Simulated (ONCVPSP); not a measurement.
**An ONCV potential for lutetium, from input to tests**

Task: generate the file, and judge it by its errors in other configurations, its logarithmic derivatives, its ghosts and its cutoff.

Program: ONCVPSP 4.0.1. Reference atom: LDA (Perdew-Wang 92), scalar-relativistic, spherical and spin-unpolarised. All values are calculated.

## 1. Starting point

Typed settings, in words:

* element: lutetium (Lu, Z = 71)
* type: optimised norm-conserving Vanderbilt (ONCV)
* frozen core: [Kr]
* valence charge: 35
* reference configuration: 4d10 4f14 5s2 5p6 5d1 6s1.5 (charge +0.5)
* partial waves: 5s+6s: rc 1.95 bohr, ncon 3, nbas 6, qcut 5.3 1/bohr, 2 projectors; 5p: rc 2.25 bohr, ncon 4, nbas 7, qcut 6.3 1/bohr, 2 projectors, debl 3.6 Ha; 4d+5d: rc 0.85 bohr, ncon 3, nbas 7, qcut 19.8 1/bohr, 2 projectors; 4f: rc 1.15 bohr, ncon 5, nbas 9, qcut 17.6 1/bohr, 2 projectors, debl 3.1 Ha
* local potential: polynomial inside 0.75 bohr (lpopt 2, dvloc0 -1 Ha)
* core correction: Teter function, fcfact 4.25, rcfact 1.75

The nodes and maxima of the atom's own shells, from an earlier all-electron run, set the scale for the radii.

All-electron outer shells of the reference configuration (LDA (PZ), scalar-relativistic, ld1.x):

| shell | level (eV) | outermost node (bohr) | outermost maximum (bohr) |
| --- | --- | --- | --- |
| 4p | -360.70 | 0.25 | 0.47 |
| 4d | -194.94 | 0.23 | 0.48 |
| 5s | -64.42 | 0.57 | 1.04 |
| 5p | -35.01 | 0.61 | 1.19 |
| 4f | -13.03 | – | 0.47 |
| 6s | -7.55 | 1.41 | 2.97 |
| 5d | -4.88 | 0.68 | 1.82 |
| 6p | -3.68 | 1.72 | 4.00 |

## 2. Generation

The input, Lu.dat:

```
# ATOM AND REFERENCE CONFIGURATION
# atsym  z   nc   nv     iexc    psfile
  Lu 71.00    8    6  -001012      upf
#
#   n    l    f
    1    0    2.00
    2    0    2.00
    2    1    6.00
    3    0    2.00
    3    1    6.00
    3    2   10.00
    4    0    2.00
    4    1    6.00
    4    2   10.00
    4    3   14.00
    5    0    2.00
    5    1    6.00
    5    2    1.00
    6    0    1.50
#
# PSEUDOPOTENTIAL AND OPTIMIZATION
# lmax
    3
#
#   l,   rc,      ep,       ncon, nbas, qcut
    0    1.95    0.00    3    6    5.30
    1    2.25    0.00    4    7    6.30
    2    0.85    0.00    3    7   19.80
    3    1.15    0.00    5    9   17.60
#
# LOCAL POTENTIAL
# lloc, lpopt,  rc(5),   dvloc0
    4    2    0.75   -1.00
#
# VANDERBILT-KLEINMAN-BYLANDER PROJECTORs
# l, nproj, debl
    0    2    1.70
    1    2    3.60
    2    2    1.20
    3    2    3.10
#
# MODEL CORE CHARGE
# icmod, fcfact, rcfact
    3    4.25    1.75
#
# LOG DERIVATIVE ANALYSIS
# epsh1, epsh2, depsh
   -9.00    5.00    0.04
#
# OUTPUT GRID
# rlmax, drl
    6.00    0.01
#
# TEST CONFIGURATIONS
# ncnf
    4
# nvcnf
#   n    l    f
    6
    4    2   10.00
    4    3   14.00
    5    0    2.00
    5    1    6.00
    5    2    1.00
    6    0    2.00
#
    6
    4    2   10.00
    4    3   14.00
    5    0    2.00
    5    1    6.00
    5    2    1.00
    6    0    1.00
#
    6
    4    2   10.00
    4    3   14.00
    5    0    2.00
    5    1    6.00
    5    2    1.00
    6    0    0.00
#
    6
    4    2   10.00
    4    3   13.00
    5    0    2.00
    5    1    6.00
    5    2    2.00
    6    0    1.00
#
```

Run with:

```sh
$ oncvpsp.x < Lu.dat > Lu.out
```

The output, Lu.out (without the consistency checks and plot data):

```text
ONCVPSP  (Optimized Norm-Conservinng Vanderbilt PSeudopotential)
scalar-relativistic version 4.0.1

#   n    l    f        energy (Ha)
    1    0    2.00    -2.3223633E+03
    2    0    2.00    -3.9546095E+02
    2    1    6.00    -3.4804371E+02
    3    0    2.00    -8.9690996E+01
    3    1    6.00    -7.5464175E+01
    3    2   10.00    -5.8356209E+01
    4    0    2.00    -1.7925792E+01
    4    1    6.00    -1.3255309E+01
    4    2   10.00    -7.1638073E+00
    4    3   14.00    -4.7909770E-01
    5    0    2.00    -2.3676169E+00
    5    1    6.00    -1.2868089E+00
    5    2    1.00    -1.7934104E-01
    6    0    1.50    -2.7722387E-01

Reference configufation results
  iterations    36
  all-electron total energy (Ha)   -1.45544094D+04

Begin loop to  construct optimized pseudo wave functions
and semi-local pseudopoentials for all angular momenta

Calculating optimized projector #   1

 for l=   0

    Fraction of norm inside rc  0.959182
    Optimizing pswf for qcut=   5.30 a_B^-1,  ecut=  14.05 Ha
    Residual kinetic energy error=  2.50D-05 Ha

    Energy error per electron        Cutoff
         Ha          eV             Ha
         0.01000     0.27211        3.98
         0.00100     0.02721        9.61
         0.00010     0.00272       12.34
         0.00001     0.00027       26.40

Calculating optimized projector #   2

 for l=   0

    Fraction of norm inside rc  0.070561
    Optimizing pswf for qcut=   5.30 a_B^-1,  ecut=  14.05 Ha
    Residual kinetic energy error=  3.77D-05 Ha

    Energy error per electron        Cutoff
         Ha          eV             Ha
         0.01000     0.27211        3.36
         0.00100     0.02721        9.46
         0.00010     0.00272       12.85
         0.00001     0.00027       23.51

   Wellstate for l =  1  n =  8
     eigenvalue =   2.3132
     asymptotic potential =   2.8132
     half-point radius =  4.4193

Calculating optimized projector #   1

 for l=   1

    Fraction of norm inside rc  0.938981
    Optimizing pswf for qcut=   6.30 a_B^-1,  ecut=  19.86 Ha
    Residual kinetic energy error=  2.73D-08 Ha

    Energy error per electron        Cutoff
         Ha          eV             Ha
         0.01000     0.27211        7.58
         0.00100     0.02721       10.03
         0.00010     0.00272       12.14
         0.00001     0.00027       13.91

Calculating optimized projector #   2

 for l=   1

    Fraction of norm inside rc  0.139094
    Optimizing pswf for qcut=   6.30 a_B^-1,  ecut=  19.86 Ha
    Residual kinetic energy error=  5.78D-06 Ha

    Energy error per electron        Cutoff
         Ha          eV             Ha
         0.01000     0.27211        7.15
         0.00100     0.02721        9.30
         0.00010     0.00272       15.28
         0.00001     0.00027       19.37

Calculating optimized projector #   1

 for l=   2

    Fraction of norm inside rc  0.917850
    Optimizing pswf for qcut=  19.79 a_B^-1,  ecut= 195.88 Ha
    Residual kinetic energy error=  6.75D-08 Ha

    Energy error per electron        Cutoff
         Ha          eV             Ha
         0.01000     0.27211      116.07
         0.00100     0.02721      137.93
         0.00010     0.00272      156.14
         0.00001     0.00027      171.21

Calculating optimized projector #   2

 for l=   2

    Fraction of norm inside rc  0.019545
    Optimizing pswf for qcut=  19.79 a_B^-1,  ecut= 195.88 Ha
    Residual kinetic energy error=  1.41D-08 Ha

    Energy error per electron        Cutoff
         Ha          eV             Ha
         0.01000     0.27211       86.33
         0.00100     0.02721      114.04
         0.00010     0.00272      137.86
         0.00001     0.00027      157.58

   Wellstate for l =  3  n =  6
     eigenvalue =   2.6209
     asymptotic potential =   3.1209
     half-point radius =  3.0779

Calculating optimized projector #   1

 for l=   3

    Fraction of norm inside rc  0.872536
    Optimizing pswf for qcut=  17.58 a_B^-1,  ecut= 154.57 Ha
    Residual kinetic energy error=  2.65D-06 Ha

    Energy error per electron        Cutoff
         Ha          eV             Ha
         0.01000     0.27211      109.42
         0.00100     0.02721      124.06
         0.00010     0.00272      136.37
         0.00001     0.00027      146.20

Calculating optimized projector #   2

 for l=   3

    Fraction of norm inside rc  0.051130
    Optimizing pswf for qcut=  17.58 a_B^-1,  ecut= 154.57 Ha
    Residual kinetic energy error=  1.75D-06 Ha

    Energy error per electron        Cutoff
         Ha          eV             Ha
         0.01000     0.27211       99.95
         0.00100     0.02721      119.53
         0.00010     0.00272      134.50
         0.00001     0.00027      146.21

Construct Vanderbilt / Kleinmman-Bylander projectors

B matrix Hermiticity error, ll=   0
   1   2    2.2821E-04

  Orthonormal projector coefficients  1.6222E+01  1.5634E+00

B matrix Hermiticity error, ll=   1
   1   2    3.5029E-04

  Orthonormal projector coefficients  1.2464E+01  1.0726E+00

B matrix Hermiticity error, ll=   2
   1   2    1.6657E-03

  Orthonormal projector coefficients -1.9817E+01 -4.8333E+00

B matrix Hermiticity error, ll=   3
   1   2   -6.7167E-04

  Orthonormal projector coefficients -2.6993E+01 -7.6319E+00

Model core correction analysis
  based on d2Exc/dn_idn_j

d2excae - all-electron derivatives

   -3.120670D-02   -2.312104D-02   -6.971693D-03   -4.377587D-03
   -9.446294D-04   -5.813348D-04
   -2.312108D-02   -2.078004D-02   -1.162256D-02   -8.662600D-03
   -2.745383D-03   -1.185603D-03
   -6.971659D-03   -1.162243D-02   -2.425669D-02   -2.148138D-02
   -7.848810D-03   -2.005948D-03
   -4.377577D-03   -8.662487D-03   -2.148135D-02   -2.198230D-02
   -1.145982D-02   -3.863413D-03
   -9.446311D-04   -2.745303D-03   -7.848765D-03   -1.145957D-02
   -1.856440D-02   -1.881167D-02
   -5.813364D-04   -1.185494D-03   -2.005866D-03   -3.862863D-03
   -1.880421D-02   -2.783134D-02

d2excps - pseudofunction derivatives with no core correction

   -4.496020D-02   -3.093715D-02   -1.386204D-02   -6.102874D-03
   -1.414956D-03   -1.145720D-03
   -3.093727D-02   -2.744436D-02   -1.605387D-02   -1.079083D-02
   -2.940844D-03   -1.505393D-03
   -1.386211D-02   -1.605383D-02   -2.038709D-02   -1.904216D-02
   -7.317349D-03   -1.834514D-03
   -6.102883D-03   -1.079074D-02   -1.904204D-02   -2.115073D-02
   -1.129251D-02   -3.733648D-03
   -1.414971D-03   -2.940765D-03   -7.317264D-03   -1.129225D-02
   -1.868067D-02   -1.879359D-02
   -1.145731D-03   -1.505288D-03   -1.834428D-03   -3.733095D-03
   -1.878612D-02   -2.782028D-02

rms 2nd derivative error    3.853754E-03

rmatch, rhocmatch    0.3635  202.1027

Teter function model core charge with specified parameters

d2excps - pseudofunction derivatives with core correction

   -3.065039D-02   -2.374100D-02   -1.075260D-02   -5.381688D-03
   -9.806753D-04   -8.577545D-04
   -2.374101D-02   -2.282232D-02   -1.444350D-02   -1.027211D-02
   -2.763225D-03   -1.358753D-03
   -1.075260D-02   -1.444344D-02   -1.936628D-02   -1.882504D-02
   -7.223719D-03   -1.741588D-03
   -5.381679D-03   -1.027201D-02   -1.882492D-02   -2.106481D-02
   -1.127548D-02   -3.714762D-03
   -9.806768D-04   -2.763144D-03   -7.223633D-03   -1.127523D-02
   -1.866544D-02   -1.878490D-02
   -8.577572D-04   -1.358645D-03   -1.741496D-03   -3.714210D-03
   -1.877743D-02   -2.781178D-02

rms 2nd derivative error    1.642198E-03

Pseudoatom total energy -690.402133

Diagnostic tests using Vanderbilt-Kleinman-Bylander pseudopotentials
  1 or more projectors used as specified by nproj input data

   l    rcore       rmatch      e in        delta e   norm test  slope test

   0   1.9520065   2.0112737  -2.3676169   0.0000073   0.9998894   0.9998815
   0   1.9520065   2.0112737  -0.2772239   0.0000048   1.0000406   1.0000123

   1   2.2533715   2.3217888  -1.2868089  -0.0000001   1.0000906   1.0000906
   1   2.2533715   2.3217888   2.3131911   0.0000192   1.0001961   1.0001961

   2   0.8549878   0.8809471  -7.1638073  -0.0002080   1.0006356   1.0006806
   2   0.8549878   0.8809471  -0.1793410   0.0000696   1.0004191   1.0004074

   3   1.1530787   1.1880887  -0.4790977  -0.0000033   1.0003856   1.0003798
   3   1.1530787   1.1880887   2.6209023   0.0001645   1.0005326   1.0005326

 Testing for bound ghosts
   n   l    E NL Schr. Eq   E Basis Diag.   E Cutoff

   1   0       -2.367610       -2.367426     33.83
       0                       -2.093366     33.83  WARNING - GHOST(-)
   2   0       -0.277219       -0.246397     33.83

   2   1       -1.286809       -1.286703     44.16

   3   2       -7.164015       -7.163981    355.68
   4   2       -0.179271        0.347589    355.68

   4   3       -0.479101       -0.477440    371.60

 Testing for highly-localized positive-energy ghosts
       l    <radius>/rc     E Basis Diag.   E Cutoff

       1        0.593299        4.837397     44.16  WARNING - GHOST(+)

Test configuration 0

   n   l     f        eae           eps        diff
   1   0  2.0000-2322.36327592
   2   0  2.0000 -395.46095169
   2   1  6.0000 -348.04371048
   3   0  2.0000  -89.69099622
   3   1  6.0000  -75.46417535
   3   2 10.0000  -58.35620851
   4   0  2.0000  -17.92579231
   4   1  6.0000  -13.25530891
   4   2 10.0000   -7.16380730   -7.16401531   -2.08D-04
   4   3 14.0000   -0.47909770   -0.47910102   -3.32D-06
   5   0  2.0000   -2.36761687   -2.36760954    7.33D-06
   5   1  6.0000   -1.28680886   -1.28680892   -6.05D-08
   5   2  1.0000   -0.17934104   -0.17927147    6.96D-05
   6   0  1.5000   -0.27722387   -0.27721908    4.79D-06

    Total energies and differences
      AE_ref= -1.45544094D+04  AE_tst= -1.45544094D+04  dif=  0.00D+00
      PS_ref= -6.90402133D+02  PS_tst= -6.90402133D+02  dif= -8.44D-10
      PSP excitation error=  8.44D-10

Test configuration 1

   n   l     f        eae           eps        diff
   1   0  2.0000-2322.24401022
   2   0  2.0000 -395.34228848
   2   1  6.0000 -347.92501309
   3   0  2.0000  -89.57247164
   3   1  6.0000  -75.34564769
   3   2 10.0000  -58.23769575
   4   0  2.0000  -17.80721084
   4   1  6.0000  -13.13671423
   4   2 10.0000   -7.04521596   -7.04505253    1.63D-04
   4   3 14.0000   -0.36053176   -0.36025622    2.76D-04
   5   0  2.0000   -2.24892546   -2.24884818    7.73D-05
   5   1  6.0000   -1.16815000   -1.16817484   -2.48D-05
   5   2  1.0000   -0.07043607   -0.07039841    3.77D-05
   6   0  2.0000   -0.17645374   -0.17644816    5.58D-06

    Total energies and differences
      AE_ref= -1.45544094D+04  AE_tst= -1.45545224D+04  dif= -1.13D-01
      PS_ref= -6.90402133D+02  PS_tst= -6.90515182D+02  dif= -1.13D-01
      PSP excitation error=  2.12D-05

Test configuration 2

   n   l     f        eae           eps        diff
   1   0  2.0000-2322.49614261
   2   0  2.0000 -395.59307610
   2   1  6.0000 -348.17588186
   3   0  2.0000  -89.82281285
   3   1  6.0000  -75.59599748
   3   2 10.0000  -58.48803200
   4   0  2.0000  -18.05772098
   4   1  6.0000  -13.38727143
   4   2 10.0000   -7.29579074   -7.29650534   -7.15D-04
   4   3 14.0000   -0.61103807   -0.61141016   -3.72D-04
   5   0  2.0000   -2.49978244   -2.49981593   -3.35D-05
   5   1  6.0000   -1.41861509   -1.41856792    4.72D-05
   5   2  1.0000   -0.29946082   -0.29934998    1.11D-04
   6   0  1.0000   -0.38539707   -0.38539324    3.83D-06

    Total energies and differences
      AE_ref= -1.45544094D+04  AE_tst= -1.45542440D+04  dif=  1.65D-01
      PS_ref= -6.90402133D+02  PS_tst= -6.90236735D+02  dif=  1.65D-01
      PSP excitation error= -4.30D-05

Test configuration 3

   n   l     f        eae           eps        diff
   1   0  2.0000-2322.79349022
   2   0  2.0000 -395.88840786
   2   1  6.0000 -348.47135001
   3   0  2.0000  -90.11703373
   3   1  6.0000  -75.89023649
   3   2 10.0000  -58.78231465
   4   0  2.0000  -18.35232717
   4   1  6.0000  -13.68200396
   4   2 10.0000   -7.59062942   -7.59281339   -2.18D-03
   4   3 14.0000   -0.90571915   -0.90714029   -1.42D-03
   5   0  2.0000   -2.79517797   -2.79522623   -4.83D-05
   5   1  6.0000   -1.71226455   -1.71205136    2.13D-04
   5   2  1.0000   -0.56362515   -0.56338829    2.37D-04

    Total energies and differences
      AE_ref= -1.45544094D+04  AE_tst= -1.45537455D+04  dif=  6.64D-01
      PS_ref= -6.90402133D+02  PS_tst= -6.89738051D+02  dif=  6.64D-01
      PSP excitation error= -1.95D-04

Test configuration 4

psatom: WARNING lschvkbb convergence error n,l,iter=   4   3  50
ea(ii),et,emin,emax -8.155783E-01 -8.971361E-01 -8.971361E-01 -8.971361E-01
run_config: WARNING for fully non-local PS atom, stg. 2
 WARNING no output for configuration 5
```

Wall time 5.6 s (1 thread of Intel Xeon 6975P-C, shared host).

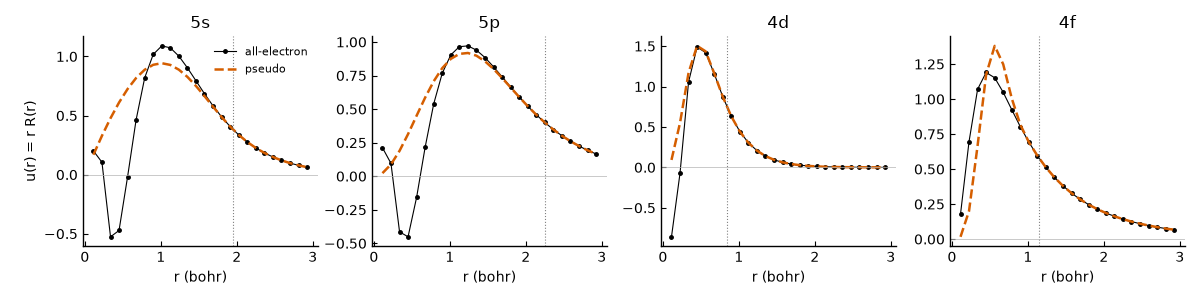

Bound waves of the atom and their pseudo partners (5s, 5p, 4d, 4f), with the matching radii dotted. The curves join 26 sampled radii, too few to resolve the innermost nodes.

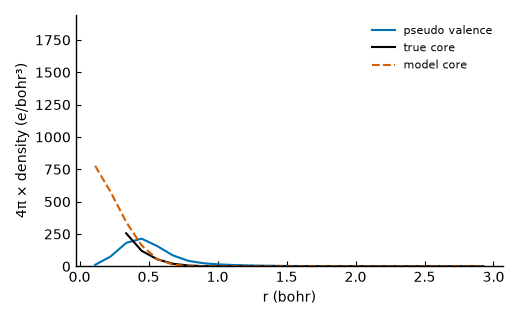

Valence density, true core and model core. The true core is left out near the nucleus, where the program caps it.

## 3. The configuration tests of the same run

1 test gave no usable energy difference (4d10 4f13 5s2 5p6 5d2 6s1).

The tests as a table, with energies relative to 4d10 4f14 5s2 5p6 5d1 6s1.5.

| valence configuration | charge | ΔE all-electron (eV) | error AE − PS (meV) |
| --- | --- | --- | --- |
| 4d10 4f14 5s2 5p6 5d1 6s2 | 0 | -3.076 | +0.6 |
| 4d10 4f14 5s2 5p6 5d1 6s1 | +1 | 4.500 | -1.2 |
| 4d10 4f14 5s2 5p6 5d1 6s0 | +2 | 18.065 | -5.3 |

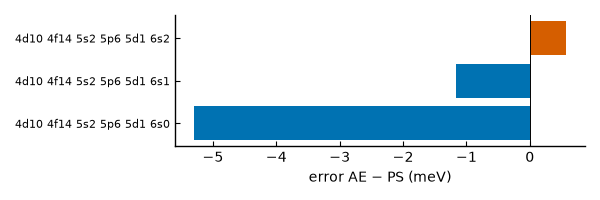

Error of the potential in each test configuration.

## 4. Logarithmic derivatives

Taken from the files of the generation run. The phase is arctan(r·R′/R) of the radial function R, unwrapped, with energies in Ha. A pole is an energy at which the radial function vanishes at the test radius. The pseudo phase is shifted by a multiple of π to meet the all-electron one at the reference energy. Levels narrower than the energy grid can be missing from the poles. The last column is the largest difference on the grid between −0.5 and +0.5 Ha.

```tsv
channel	radius (bohr)	reference (Ha)	poles AE	poles PS	window around the reference with phases within 0.05 rad (Ha)	largest difference near zero (rad)
s	1.98	-0.28	-2.11, 4.48	-2.08, -2.12, 4.38	above -2.1	0.001
p	2.28	-1.29	-1.06, 3.61	-1.06, 3.57	below 4.5	0.006
d	0.87	-0.18	-5.21	-5.22	the whole range	0.000
f	1.17	-0.48	0.24	0.24	the whole range	0.000
```

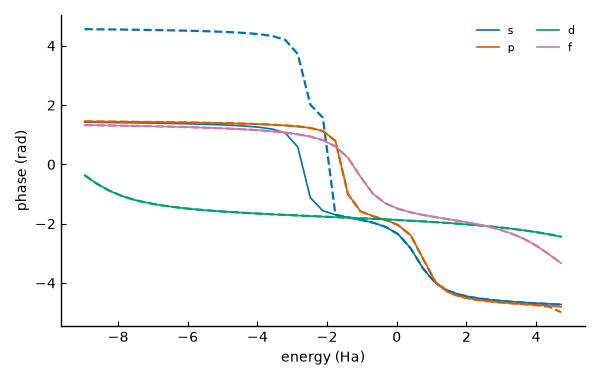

All-electron (solid) and pseudo (dashed) phases against energy.

## 5. Convergence and ghost test

From the same output: the cutoffs (Ha) at which the residual kinetic energy of the hardest occupied pseudo-wave falls to 1 and 0.1 mHa per electron are 138 Ha and 156 Ha.

The program's own ghost test: GHOST(-) flagged for s at -57.0 eV; GHOST(+) flagged for p at 131.6 eV.

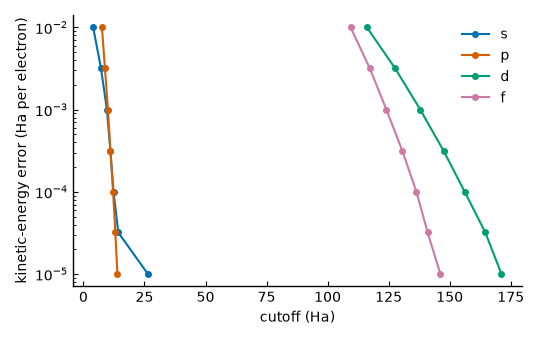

Convergence profile of the first projector's wave in each channel.

## 6. Summary of results

| quantity | value |
| --- | --- |
| cutoffs for 1 and 0.1 mHa per electron, occupied waves | 138 Ha and 156 Ha |
| bound ghosts | s at -56.96 eV |
| GHOST(+) flags | p at 132 eV |
| largest test error (AE − PS) | -5.3 meV, for 4d10 4f14 5s2 5p6 5d1 6s0 (1 test unsolved) |
| largest phase difference near zero energy, channels read | 0.006 rad |
| rms error of d²Exc/dn², without and with the model core | 3.85 and 1.64 mHa |

It has a bound ghost (s), a state that the atom doesn't have, and that rules the file out. The worst unpolarised test, 4d10 4f14 5s2 5p6 5d1 6s0, is off by 5.3 meV on 18.1 eV; by total energies transferability rates as good where solved. Atomic tests can pass in spite of a ghost, since they solve only for the levels asked. Of the tests 1 gave no usable energy difference, which is a warning in itself. It counts as very hard, with 138 Ha needed at the looser tolerance. Near zero energy the phases of the channels with partial waves agree within 0.006 rad. The program also flags highly localised states, GHOST(+) (p). These are tests on the free atom; a crystal test is still owed.
